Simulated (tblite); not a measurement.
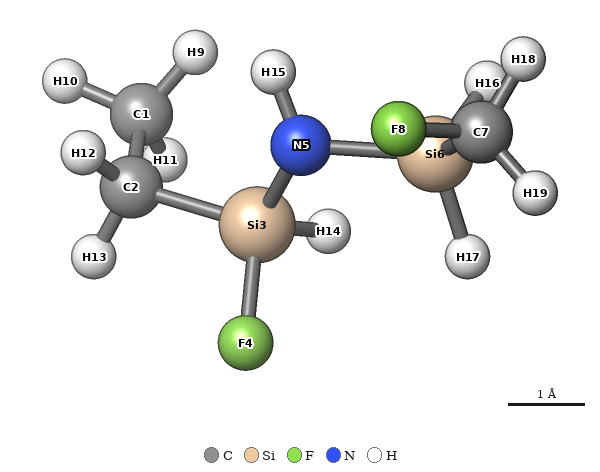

**Figure 1.** The starting structure (ball-and-stick view, seen at a tilt; atoms are numbered from 1 in the order of the input).

C3H11F2NSi2: geometry relaxation

- system: C3H11F2NSi2
- method: GFN2-xTB geometry optimisation, gas phase (tblite 0.8.0)

It belongs to a series of runs on one base structure; here: H on Si replaced by C2H5.

**The input**
```
{"job": {"kind": "relax", "xc": "GFN2-xTB", "basis": "xTB"}, "charge": 0, "multiplicity": 1}
C     -3.083100     0.487000     0.408500
C     -2.341900    -0.805800     0.186500
Si    -0.654800    -0.523300    -0.555900
F     -0.262800    -1.881600    -1.484100
N      0.633400    -0.329900     0.646100
Si     1.975600     0.579600    -0.083700
C      3.619900     0.096700     0.686000
F      3.430300    -0.999200     1.509700
H     -2.459000     1.255200     0.892100
H     -3.966600     0.272400     1.064900
H     -3.456600     0.825900    -0.582900
H     -2.254300    -1.371200     1.148100
H     -2.923600    -1.413600    -0.532800
H     -0.766500     0.618800    -1.477800
H      0.318400     0.034700     1.560500
H      1.786500     2.044800     0.013600
H      2.057500     0.263300    -1.515100
H      3.998300     0.961500     1.267400
H      4.339600    -0.106200    -0.128300
```

The first line tells a small driver script what to run in tblite; the rest is the geometry in Å.

Command:
```bash
OMP_NUM_THREADS=1 python <driver script> task.json out
```

**The program's output**
```
step      E/eV     max force
  0    -760.62741    1.776
  1    -760.81663    1.088
  2    -760.92135    0.921
  3    -760.96299    0.776
  4    -761.00915    0.399
  5    -761.02654    0.407
  6    -761.07396    0.413
  7    -761.09146    0.346
  8    -761.10422    0.209
  9    -761.11413    0.211
 10    -761.12767    0.300
 11    -761.14216    0.336
 12    -761.15341    0.243
 13    -761.16168    0.215
 14    -761.16874    0.264
 15    -761.17837    0.277
 16    -761.18948    0.253
 17    -761.19704    0.175
 18    -761.20223    0.159
 19    -761.20936    0.218
 20    -761.21594    0.206
 21    -761.22199    0.191
 22    -761.22668    0.239
 23    -761.23127    0.285
 24    -761.23609    0.196
 25    -761.24359    0.156
 26    -761.24828    0.168
 27    -761.25478    0.186
 28    -761.25984    0.165
 29    -761.26424    0.145
 30    -761.26804    0.152
 31    -761.27247    0.200
 32    -761.27701    0.173
 33    -761.28064    0.116
 34    -761.28305    0.096
 35    -761.28474    0.094
 36    -761.28609    0.096
 37    -761.28716    0.081
 38    -761.28793    0.060
 39    -761.28854    0.059
 40    -761.28917    0.063
 41    -761.28990    0.065
 42    -761.29067    0.056
 43    -761.29142    0.059
 44    -761.29221    0.076
 45    -761.29317    0.086
 46    -761.29436    0.107
 47    -761.29557    0.091
 48    -761.29660    0.091
 49    -761.29752    0.075
 50    -761.29856    0.079
 51    -761.29972    0.076
 52    -761.30069    0.060
 53    -761.30127    0.118
 54    -761.30178    0.057
 55    -761.30236    0.064
 56    -761.30347    0.067
 57    -761.30407    0.063
 58    -761.30468    0.059
 59    -761.30525    0.053
 60    -761.30618    0.061
 61    -761.30734    0.069
 62    -761.30842    0.065
 63    -761.30920    0.052
 64    -761.30987    0.052
 65    -761.31073    0.074
 66    -761.31214    0.098
 67    -761.31405    0.103
 68    -761.31586    0.080
 69    -761.31716    0.077
 70    -761.31805    0.064
 71    -761.31884    0.057
 72    -761.31980    0.066
 73    -761.32074    0.063
 74    -761.32130    0.063
 75    -761.32176    0.071
 76    -761.32211    0.059
 77    -761.32299    0.047
 78    -761.32362    0.051
 79    -761.32441    0.058
 80    -761.32498    0.084
 81    -761.32556    0.086
 82    -761.32633    0.078
 83    -761.32741    0.079
 84    -761.32836    0.070
 85    -761.32890    0.044
 86    -761.32918    0.033
 87    -761.32940    0.035
 88    -761.32966    0.034
 89    -761.32998    0.039
 90    -761.33038    0.044
 91    -761.33092    0.061
 92    -761.33163    0.075
 93    -761.33260    0.070
 94    -761.33365    0.053
 95    -761.33424    0.046
 96    -761.33468    0.041
 97    -761.33517    0.054
 98    -761.33573    0.057
 99    -761.33624    0.041
100    -761.33668    0.039
101    -761.33710    0.045
102    -761.33759    0.059
103    -761.33815    0.087
104    -761.33867    0.062
105    -761.33927    0.047
106    -761.33972    0.053
107    -761.34010    0.048
108    -761.34072    0.048
109    -761.34142    0.059
110    -761.34215    0.062
111    -761.34300    0.070
112    -761.34394    0.073
113    -761.34503    0.095
114    -761.34635    0.123
115    -761.34766    0.100
116    -761.34845    0.095
117    -761.34740    0.174
118    -761.34987    0.062
119    -761.35046    0.058
120    -761.35221    0.062
121    -761.35252    0.074
122    -761.35310    0.056
123    -761.35351    0.040
124    -761.35405    0.054
125    -761.35459    0.052
126    -761.35511    0.066
127    -761.35574    0.071
128    -761.35666    0.076
129    -761.35781    0.083
130    -761.35866    0.079
131    -761.35924    0.072
132    -761.35974    0.049
133    -761.36047    0.067
134    -761.36125    0.069
135    -761.36243    0.067
136    -761.36325    0.055
137    -761.36373    0.072
138    -761.36432    0.070
139    -761.36508    0.063
140    -761.36596    0.070
141    -761.36662    0.053
142    -761.36726    0.060
143    -761.36815    0.059
144    -761.36887    0.061
145    -761.36945    0.067
146    -761.37020    0.086
147    -761.37133    0.108
148    -761.37352    0.087
149    -761.37494    0.177
150    -761.37701    0.098
151    -761.37842    0.198
152    -761.38107    0.113
153    -761.38313    0.108
154    -761.38584    0.081
155    -761.38706    0.064
156    -761.38766    0.151
157    -761.38846    0.058
158    -761.38923    0.040
159    -761.38990    0.070
160    -761.39054    0.062
161    -761.39094    0.051
162    -761.39124    0.041
163    -761.39147    0.040
164    -761.39166    0.031
165    -761.39179    0.047
166    -761.39192    0.024
167    -761.39201    0.031
168    -761.39210    0.030
169    -761.39215    0.033
170    -761.39225    0.023
171    -761.39233    0.019
172    -761.39241    0.014
173    -761.39247    0.018
174    -761.39254    0.023
175    -761.39260    0.021
176    -761.39266    0.027
177    -761.39272    0.019
178    -761.39280    0.020
179    -761.39287    0.021
180    -761.39296    0.018
181    -761.39302    0.018
182    -761.39308    0.018
183    -761.39314    0.018
184    -761.39320    0.016
185    -761.39325    0.022
186    -761.39330    0.020
187    -761.39337    0.019
188    -761.39346    0.023
189    -761.39361    0.024
190    -761.39371    0.023
191    -761.39383    0.024
192    -761.39396    0.024
193    -761.39409    0.031
194    -761.39420    0.031
195    -761.39436    0.025
196    -761.39457    0.034
197    -761.39475    0.034
198    -761.39511    0.048
199    -761.39562    0.065
200    -761.39635    0.077
201    -761.39703    0.075
202    -761.39737    0.062
203    -761.39833    0.055
204    -761.39889    0.047
205    -761.39967    0.045
206    -761.40038    0.046
207    -761.40091    0.052
208    -761.40120    0.055
209    -761.40164    0.038
210    -761.40195    0.036
211    -761.40276    0.053
212    -761.40315    0.073
213    -761.40353    0.050
214    -761.40389    0.035
215    -761.40416    0.034
216    -761.40434    0.091
217    -761.40465    0.029
218    -761.40492    0.051
219    -761.40522    0.046
220    -761.40580    0.050
221    -761.40649    0.059
222    -761.40721    0.059
223    -761.40773    0.074
224    -761.40811    0.068
225    -761.40865    0.051
226    -761.40905    0.033
227    -761.40947    0.038
228    -761.40968    0.041
229    -761.40988    0.031
230    -761.41007    0.026
231    -761.41019    0.026
232    -761.41035    0.027
233    -761.41048    0.021
234    -761.41054    0.017
235    -761.41060    0.015
236    -761.41066    0.018
237    -761.41072    0.018
238    -761.41078    0.017
239    -761.41083    0.012
240    -761.41086    0.010
```

**Trajectory as extended XYZ (Å, eV, eV/Å), 6 of the 241 frames kept, from step=0 to step=240**
```
19
Properties=species:S:1:pos:R:3:forces:R:3 step=0 energy=-760.62741
C    -3.0831    0.4870    0.4085   -1.1310   0.2090   0.1810
C    -2.3419   -0.8058    0.1865    0.0090  -1.1160   0.4340
Si   -0.6548   -0.5233   -0.5559    0.9930  -0.9860  -0.4640
F    -0.2628   -1.8816   -1.4841   -0.2790   1.4840   0.9340
N     0.6334   -0.3299    0.6461   -0.2890   1.1300  -0.7830
Si    1.9756    0.5796   -0.0837   -1.1680  -0.1400  -0.1850
C     3.6199    0.0967    0.6860    0.1860   0.4690   0.0910
F     3.4303   -0.9992    1.5097    0.6500   0.3770  -0.2250
H    -2.4590    1.2552    0.8921   -0.3770  -0.2830  -0.3170
H    -3.9666    0.2724    1.0649    0.6280   0.4580  -0.5740
H    -3.4566    0.8259   -0.5829    0.2750   0.1640   0.8700
H    -2.2543   -1.3712    1.1481   -0.1980   0.3020  -0.7670
H    -2.9236   -1.4136   -0.5328    0.2340   0.0750   0.6000
H    -0.7665    0.6188   -1.4778    0.1770  -0.3330   0.0020
H     0.3184    0.0347    1.5605    0.3500  -0.5200  -0.7780
H     1.7865    2.0448    0.0136    0.0060  -0.1570   0.0700
H     2.0575    0.2633   -1.5151   -0.0480  -0.0370   0.1260
H     3.9983    0.9615    1.2674    0.0860  -0.7620   0.0670
H     4.3396   -0.1062   -0.1283   -0.1060  -0.3320   0.7170
19
Properties=species:S:1:pos:R:3:forces:R:3 step=48 energy=-761.29660
C    -3.1366    0.4602    0.5390    0.0130   0.0190  -0.0090
C    -2.2950   -0.7896    0.2963    0.0090  -0.0310   0.0050
Si   -0.7374   -0.4999   -0.7431    0.0270   0.0270  -0.0310
F    -0.3855   -1.8946   -1.4911   -0.0370   0.0130   0.0250
N     0.6213   -0.0210    0.2061   -0.0040  -0.0380   0.0590
Si    2.0720    0.7584   -0.3096   -0.0240  -0.0270  -0.0040
C     3.4798    0.1089    0.8284   -0.0040   0.0070  -0.0020
F     3.0424   -0.9540    1.5985    0.0350   0.0460   0.0180
H    -2.5898    1.1839    1.1380    0.0170   0.0030   0.0010
H    -4.0569    0.2054    1.0642    0.0410   0.0200  -0.0150
H    -3.3990    0.9332   -0.4034   -0.0310   0.0050  -0.0070
H    -2.0449   -1.2264    1.2645    0.0310  -0.0510  -0.0050
H    -2.9073   -1.5259   -0.2263   -0.0230  -0.0220   0.0120
H    -0.8545    0.4502   -1.8309   -0.0520   0.0500  -0.0560
H     0.6641   -0.4261    1.1305    0.0240   0.0090  -0.0130
H     1.9486    2.2104   -0.1273    0.0070   0.0070  -0.0090
H     2.3951    0.4278   -1.6954   -0.0100  -0.0020  -0.0220
H     3.8390    0.8672    1.5275   -0.0070  -0.0320   0.0180
H     4.3348   -0.2586    0.2569   -0.0130  -0.0030   0.0340
19
Properties=species:S:1:pos:R:3:forces:R:3 step=96 energy=-761.33468
C    -3.0013    0.4467    0.6913   -0.0060  -0.0060   0.0010
C    -2.2481   -0.8018    0.2346   -0.0120   0.0100   0.0060
Si   -0.7878   -0.4339   -0.9153   -0.0160  -0.0040   0.0080
F    -0.5696   -1.7324   -1.8611    0.0130   0.0120   0.0030
N     0.6368   -0.1765    0.0256   -0.0070  -0.0090  -0.0290
Si    2.0985    0.6233   -0.4114   -0.0080   0.0150  -0.0150
C     3.3502    0.2237    0.9949   -0.0060  -0.0170  -0.0130
F     2.7855   -0.6179    1.9369    0.0170  -0.0040   0.0120
H    -2.3226    1.1714    1.1358   -0.0020  -0.0320  -0.0030
H    -3.7581    0.1893    1.4308    0.0000   0.0030  -0.0180
H    -3.4990    0.9196   -0.1522    0.0280   0.0150   0.0090
H    -1.8978   -1.3401    1.1185   -0.0090  -0.0090  -0.0150
H    -2.9471   -1.4666   -0.2753   -0.0010  -0.0020   0.0200
H    -0.9432    0.6529   -1.8654    0.0060   0.0020   0.0270
H     0.6769   -0.6794    0.9000   -0.0100   0.0070   0.0160
H     1.8726    2.0740   -0.4421    0.0190  -0.0120  -0.0340
H     2.6329    0.1371   -1.6862    0.0080   0.0270   0.0220
H     3.6739    1.1111    1.5423   -0.0040  -0.0070  -0.0290
H     4.2378   -0.2911    0.6212   -0.0090   0.0120   0.0330
19
Properties=species:S:1:pos:R:3:forces:R:3 step=144 energy=-761.36887
C    -2.8498    0.2921    0.9525    0.0100  -0.0360  -0.0220
C    -2.3038   -0.8144    0.0516   -0.0120  -0.0050   0.0100
Si   -0.8191   -0.2832   -0.9932    0.0230  -0.0130   0.0480
F    -0.5684   -1.4100   -2.1303    0.0240   0.0330   0.0290
N     0.5928   -0.1852   -0.0064    0.0130  -0.0040  -0.0040
Si    2.1590    0.3079   -0.5258    0.0270   0.0040  -0.0030
C     3.2468    0.4351    1.0557   -0.0290   0.0360  -0.0100
F     2.5323    0.1411    2.2033   -0.0160   0.0030  -0.0370
H    -2.1271    0.5633    1.7186    0.0170   0.0090  -0.0420
H    -3.7618   -0.0337    1.4482   -0.0150  -0.0100   0.0250
H    -3.0791    1.1801    0.3686   -0.0030   0.0000   0.0200
H    -2.0502   -1.6821    0.6651    0.0090   0.0180   0.0020
H    -3.0943   -1.1461   -0.6217   -0.0440   0.0190  -0.0190
H    -0.9684    0.9393   -1.7673   -0.0260  -0.0310   0.0050
H     0.5159   -0.4886    0.9527   -0.0170   0.0260  -0.0310
H     2.0620    1.6414   -1.1304    0.0170  -0.0310  -0.0200
H     2.7773   -0.6478   -1.4493   -0.0060   0.0150   0.0060
H     3.6300    1.4484    1.1851    0.0200  -0.0020   0.0580
H     4.0962   -0.2484    1.0461    0.0080  -0.0310  -0.0140
19
Properties=species:S:1:pos:R:3:forces:R:3 step=192 energy=-761.39396
C    -2.6940    0.0731    1.1220    0.0000  -0.0110  -0.0090
C    -2.3223   -0.7770   -0.0912   -0.0150  -0.0080   0.0090
Si   -0.8593   -0.1034   -1.0876   -0.0140  -0.0030   0.0140
F    -0.4150   -1.1964   -2.1921   -0.0160   0.0100   0.0060
N     0.5203    0.1130   -0.0753   -0.0060  -0.0070  -0.0050
Si    2.1841    0.0885   -0.5280    0.0160   0.0050   0.0030
C     3.1481    0.5162    1.0824    0.0050  -0.0030   0.0050
F     2.3138    0.5302    2.1872    0.0010  -0.0060  -0.0190
H    -1.8764    0.1067    1.8378    0.0140  -0.0050   0.0080
H    -3.5663   -0.3384    1.6271    0.0030   0.0000  -0.0030
H    -2.9233    1.0934    0.8242   -0.0080   0.0000  -0.0160
H    -2.1038   -1.7942    0.2412    0.0020   0.0080   0.0100
H    -3.1926   -0.8520   -0.7454    0.0130   0.0000  -0.0030
H    -1.1621    1.0752   -1.8884    0.0110   0.0200  -0.0060
H     0.3352    0.2924    0.8991    0.0000  -0.0020  -0.0040
H     2.4644    1.1204   -1.5315    0.0050  -0.0040   0.0010
H     2.6009   -1.2313   -1.0040   -0.0010  -0.0070   0.0070
H     3.6082    1.5047    1.0418   -0.0030   0.0090   0.0020
H     3.9302   -0.2119    1.3034   -0.0060   0.0070   0.0000
19
Properties=species:S:1:pos:R:3:forces:R:3 step=240 energy=-761.41086
C    -2.7241   -0.0540    1.1182    0.0040   0.0030  -0.0030
C    -2.2658   -0.7413   -0.1658    0.0000  -0.0050   0.0030
Si   -0.8856    0.1836   -1.0782    0.0050  -0.0060  -0.0060
F    -0.4129   -0.7302   -2.3220   -0.0040   0.0070   0.0010
N     0.5363    0.3714   -0.1150    0.0030   0.0010   0.0090
Si    2.1257   -0.2558   -0.3734    0.0020   0.0020   0.0090
C     3.1892    0.5648    0.9965   -0.0020   0.0010  -0.0030
F     2.5188    0.5434    2.2077    0.0000  -0.0040   0.0000
H    -1.9004    0.0326    1.8233   -0.0040  -0.0040  -0.0020
H    -3.5211   -0.6207    1.5962    0.0000   0.0000   0.0020
H    -3.0977    0.9454    0.9076   -0.0030   0.0070  -0.0010
H    -1.9249   -1.7502    0.0778    0.0010  -0.0060  -0.0010
H    -3.1241   -0.8608   -0.8293    0.0000   0.0070   0.0040
H    -1.2862    1.4506   -1.6768   -0.0010  -0.0010  -0.0050
H     0.3920    0.8191    0.7765    0.0000   0.0010   0.0010
H     2.6516    0.1695   -1.6699    0.0020  -0.0020  -0.0020
H     2.1750   -1.7114   -0.2053    0.0030  -0.0010  -0.0030
H     3.4137    1.6145    0.7962   -0.0070   0.0000  -0.0020
H     4.1307    0.0386    1.1584    0.0010   0.0010  -0.0020
```

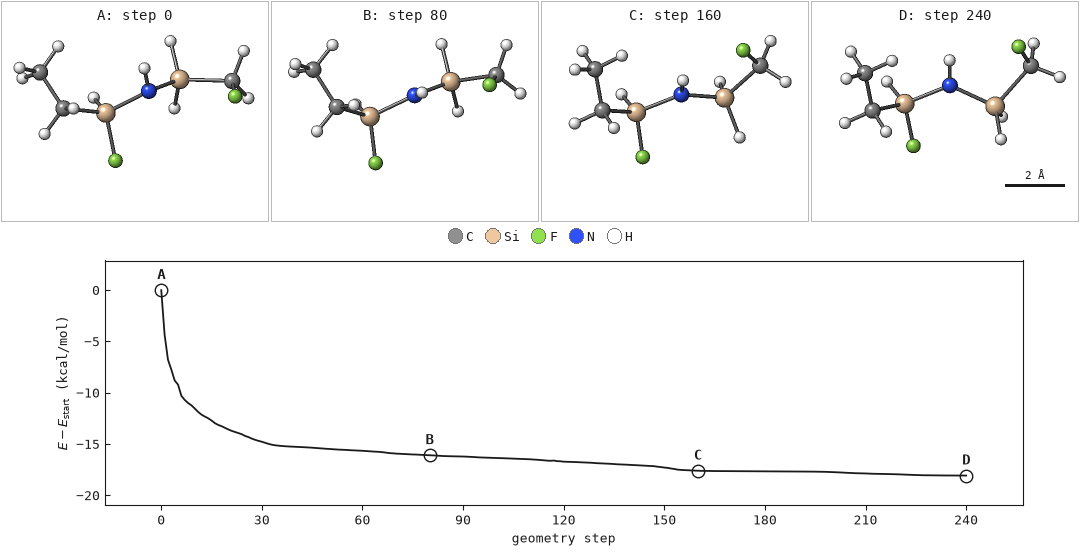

**Figure 2.** Frames of the relaxation (ball-and-stick view, seen at a tilt) above the curves, on which the letters mark them (steps are counted from 0).

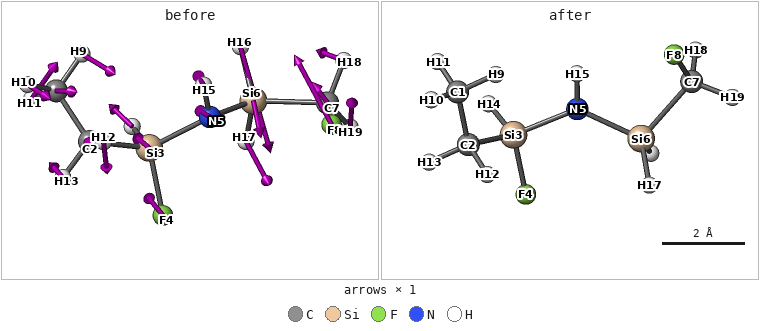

**Figure 3.** Before (left) and after (right) the relaxation, at one scale (ball-and-stick view, seen at a tilt). The pink arrows give the displacements, at true length. After 240 geometry steps the energy has fallen by 18.1 kcal/mol. Largest force component: 1.5 eV/Å at the start, 0.009 eV/Å at the end. H16 moves most after the best rigid fit: 2.77 Å. By element the largest moves are H 2.77 Å, F 1.94 Å, N 1.02 Å, Si 0.97 Å, C 0.86 Å. Among the contacts that change: Si3–F4 1.691 → 1.614 Å, N5–Si6 1.778 → 1.728 Å, Si3–N5 1.772 → 1.728 Å, Si6–C7 1.879 → 1.919 Å. Among the angles that change: Si3–N5–Si6 109.0° → 129.4°, C2–Si3–H14 107.4° → 114.9°, N5–Si6–C7 111.2° → 104.3°. (Atoms are counted from 1 in the order of the input.)

**Summary**

| quantity | value |
| --- | --- |
| outcome | converged |
| total energy | −761.4109 eV |
| hardware | 1 CPU thread, shared host |
| wall time | 3.5 s |
| peak memory | 0.18 GiB |

Hardware used: one thread of Arm Neoverse N1. The machine was shared with other jobs.
